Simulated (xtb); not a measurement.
# Run report: CH10NSi3, frequency calculation (part 1 of 2)

System: CH10NSi3, multiplicity 2, SMILES N[SiH][SiH2]C[SiH3].
Method: GFN1-xTB (xtb 6.7.1).

The geometry was optimised with GFN1-xTB.

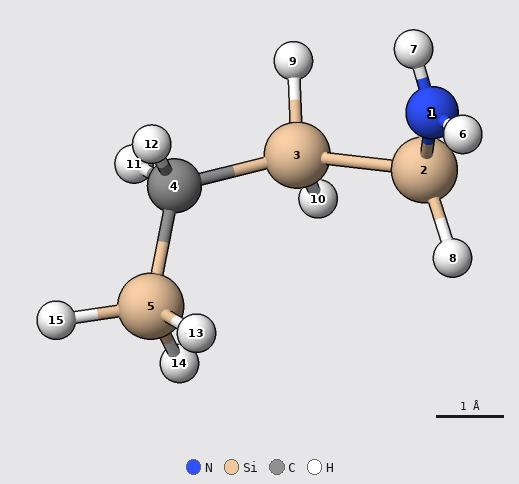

Fig. 1: The input geometry (ball-and-stick view, seen at a tilt; atoms are numbered from 1 in the order of the input).

## Input file (start.xyz)
```
15

N     -0.77947     1.63258     2.62948
Si     0.39953     0.43736     2.21273
Si     1.17820     0.36642     0.04968
C      0.26258     0.02991    -1.63669
Si    -0.61975    -1.63586    -1.80578
H     -1.53517     1.51052     3.28668
H     -0.75736     2.60043     2.34512
H     -0.23931    -0.75016     2.79294
H      1.83872     1.66167    -0.15747
H      2.29610    -0.58071     0.09444
H      1.01037     0.14628    -2.44268
H     -0.46428     0.84493    -1.80626
H     -1.69696    -1.74483    -0.83549
H      0.30236    -2.73921    -1.59325
H     -1.19556    -1.77934    -3.13346
```

## File detailed.inp
```
$hess
   sccacc=30
$end
```

Command:
```bash
xtb start.xyz -I detailed.inp --uhf 1 --gfn 1 --hess -P 1 > run.log 2> xtb.err
```

## What the program printed
```
* xtb version 6.7.1
   ID    Z sym.   atoms
    1    7 N      1
    2   14 Si     2, 3, 5
    3    6 C      4
    4    1 H      6-15

           -------------------------------------------------
          |                Calculation Setup                |
           -------------------------------------------------

          program call               : xtb start.xyz -I detailed.inp --uhf 1 --gfn 1 --hess -P 1
          coordinate file            : start.xyz
          omp threads                :                     1

           -------------------------------------------------
          |                 G F N 1 - x T B                 |
           -------------------------------------------------

      * Hamiltonian:
        H0-scaling (s, p, d)           1.850000    2.250000    2.000000
        zeta-weighting                 0.000000
      * Dispersion:
        s8                             2.400000
        a1                             0.630000
        a2                             5.000000
        s9                             0.000000
      * Repulsion:
        kExp                           1.500000
        rExp                           1.000000
      * Coulomb:
        alpha                          2.000000
        third order                    atomic
        anisotropic                    false
      * Halogen bond correction:
        rad-scale                      1.300000
        damping                        0.440000

          ...................................................
          :                      SETUP                      :
          :.................................................:
          :  # basis functions                  58          :
          :  # atomic orbitals                  55          :
          :  # shells                           33          :
          :  # electrons                        31          :
          :  # halogen bonds                     0          :
          :  max. iterations                   250          :
          :  Hamiltonian                  GFN1-xTB          :
          :  restarted?                      false          :
          :  GBSA solvation                  false          :
          :  PC potential                    false          :
          :  electronic temp.          300.0000000     K    :
          :  accuracy                    1.0000000          :
          :  -> integral cutoff          0.2500000E+02      :
          :  -> integral neglect         0.1000000E-07      :
          :  -> SCF convergence          0.1000000E-05 Eh   :
          :  -> wf. convergence          0.2000000E-04 e    :
          :  Broyden damping             0.4000000          :
          :  net charge                          0          :
          :  unpaired electrons                  1          :
          ...................................................

 iter      E             dE          RMSdq      gap      omega  full diag
   1    -16.3568574 -0.163569E+02  0.625E+00    1.99       0.0  T
   2    -16.3981126 -0.412552E-01  0.381E+00    2.08       1.0  T
   3    -16.3987838 -0.671202E-03  0.715E-01    2.01       1.0  T
   4    -16.4005595 -0.177575E-02  0.135E-01    2.05       1.0  T
   5    -16.4006610 -0.101478E-03  0.168E-02    2.06       1.5  T
   6    -16.4006649 -0.396771E-05  0.669E-03    2.05       3.9  T
   7    -16.4006652 -0.264613E-06  0.248E-03    2.05      10.4  T
   8    -16.4006652 -0.178835E-07  0.617E-04    2.05      41.8  T
   9    -16.4006652 -0.282110E-09  0.173E-04    2.05     149.7  T
  10    -16.4006652 -0.406786E-10  0.321E-05    2.05     803.8  T

   *** convergence criteria satisfied after 10 iterations ***

         #    Occupation            Energy/Eh            Energy/eV
      -------------------------------------------------------------
         1        2.0000           -0.7512935             -20.4437
       ...           ...                  ...                  ...
        10        2.0000           -0.4615269             -12.5588
        11        2.0000           -0.4606170             -12.5340
        12        2.0000           -0.4478933             -12.1878
        13        2.0000           -0.4373352             -11.9005
        14        2.0000           -0.4283473             -11.6559
        15        2.0000           -0.4192523             -11.4084
        16        1.0000           -0.3135538              -8.5322 (HOMO)
        17                         -0.2381332              -6.4799 (LUMO)
        18                         -0.2101199              -5.7177
        19                         -0.1850722              -5.0361
        20                         -0.1741620              -4.7392
        21                         -0.1730775              -4.7097
       ...                                ...                  ...
        55                          1.7751593              48.3045
      -------------------------------------------------------------
                  HL-Gap            0.0754206 Eh            2.0523 eV
             Fermi-level           -0.3211233 Eh           -8.7382 eV

 SCC (total)                   0 d,  0 h,  0 min,  0.038 sec
 SCC setup                      ...        0 min,  0.000 sec (  0.474%)
 Dispersion                     ...        0 min,  0.000 sec (  0.248%)
 classical contributions        ...        0 min,  0.000 sec (  0.098%)
 integral evaluation            ...        0 min,  0.009 sec ( 24.094%)
 iterations                     ...        0 min,  0.009 sec ( 24.604%)
 molecular gradient             ...        0 min,  0.019 sec ( 48.908%)
 printout                       ...        0 min,  0.001 sec (  1.527%)

         :::::::::::::::::::::::::::::::::::::::::::::::::::::
         ::                     SUMMARY                     ::
         :::::::::::::::::::::::::::::::::::::::::::::::::::::
         :: total energy             -16.238707949273 Eh    ::
         :: gradient norm              0.000068525317 Eh/a0 ::
         :: HOMO-LUMO gap              2.052299541664 eV    ::
         ::.................................................::
         :: SCC energy               -16.400665230048 Eh    ::
         :: -> electrostatic           0.023060160676 Eh    ::
         :: repulsion energy           0.168205267907 Eh    ::
         :: dispersion energy         -0.006247987132 Eh    ::
         :: halogen bond corr.         0.000000000000 Eh    ::
         :: add. restraining           0.000000000000 Eh    ::
         :: total charge              -0.000000000000 e     ::
         :::::::::::::::::::::::::::::::::::::::::::::::::::::

           -------------------------------------------------
          |                Numerical Hessian                |
           -------------------------------------------------
step length          :   0.00500
SCC accuracy         :  30.00000
Hessian scale factor :   1.00000
frozen atoms in %    :   0.00000    0
RMS gradient         :   0.00007
estimated CPU  time      0.05 min

writing file <hessian>.

 projected vibrational frequencies (cm⁻¹)
eigval :       -0.00    -0.00    -0.00     0.00     0.00     0.00
eigval :       28.80    62.31    69.87   108.85   124.36   159.13
eigval :      213.46   321.84   402.92   434.46   452.82   519.46
eigval :      546.83   562.13   606.15   620.19   695.20   723.86
eigval :      752.92   794.24   823.33   833.83   859.56   860.30
eigval :      866.35   876.61   960.33  1354.20  1513.56  2090.08
eigval :     2102.82  2119.44  2201.92  2203.59  2206.45  2850.23
eigval :     2867.42  3454.52  3507.04
           -------------------------------------------------
          |                Property Printout                |
           -------------------------------------------------

    * Orbital Energies and Occupations

         #    Occupation            Energy/Eh            Energy/eV
      -------------------------------------------------------------
         1        2.0000           -0.7512931             -20.4437
       ...           ...                  ...                  ...
         4        2.0000           -0.5875746             -15.9887
         5        2.0000           -0.5658722             -15.3982
         6        2.0000           -0.5559150             -15.1272
         7        2.0000           -0.5108398             -13.9007
         8        2.0000           -0.4856449             -13.2151
         9        2.0000           -0.4726813             -12.8623
        10        2.0000           -0.4615270             -12.5588
        11        2.0000           -0.4606171             -12.5340
        12        2.0000           -0.4478933             -12.1878
        13        2.0000           -0.4373347             -11.9005
        14        2.0000           -0.4283473             -11.6559
        15        2.0000           -0.4192522             -11.4084
        16        1.0000           -0.3135538              -8.5322 (HOMO)
        17                         -0.2381332              -6.4799 (LUMO)
        18                         -0.2101199              -5.7177
        19                         -0.1850724              -5.0361
        20                         -0.1741622              -4.7392
        21                         -0.1730775              -4.7097
        22                         -0.1665086              -4.5309
        23                         -0.1329755              -3.6184
        24                         -0.1217257              -3.3123
        25                         -0.1066173              -2.9012
        26                         -0.0945377              -2.5725
        27                         -0.0862771              -2.3477
       ...                                ...                  ...
        55                          1.7751592              48.3045
      -------------------------------------------------------------
                  HL-Gap            0.0754205 Eh            2.0523 eV
             Fermi-level           -0.3211232 Eh           -8.7382 eV

  Mulliken/CM5 charges         n(s)   n(p)   n(d)
     1N    -0.47917 -0.89121   1.433  4.046  0.000
     2Si    0.18924  0.12593   1.359  1.895  0.557
     3Si    0.15329 -0.05670   1.292  1.953  0.602
     4C    -0.22767 -0.25938   1.046  3.182  0.000
     5Si    0.22829 -0.07721   1.290  1.943  0.539
     6H     0.22026  0.41152   0.780  0.000  0.000
     7H     0.21379  0.40529   0.786  0.000  0.000
     8H    -0.06669  0.02245   1.067  0.000  0.000
     9H    -0.07789  0.00775   1.078  0.000  0.000
    10H    -0.07274  0.01364   1.073  0.000  0.000
    11H     0.07345  0.13227   0.927  0.000  0.000
    12H     0.06735  0.12628   0.933  0.000  0.000
    13H    -0.07432  0.01278   1.074  0.000  0.000
    14H    -0.07182  0.01530   1.072  0.000  0.000
    15H    -0.07535  0.01126   1.075  0.000  0.000

Wiberg/Mayer (AO) data.
largest (>0.10) Wiberg bond orders for each atom

 ---------------------------------------------------------------------------
     #   Z sym  total        # sym  WBO       # sym  WBO       # sym  WBO
```

Cost: the xtb run behind this (15 atoms in its input) took 2.8 s of wall time on one thread of Intel Xeon at 2.7 GHz. The host was shared with other jobs.
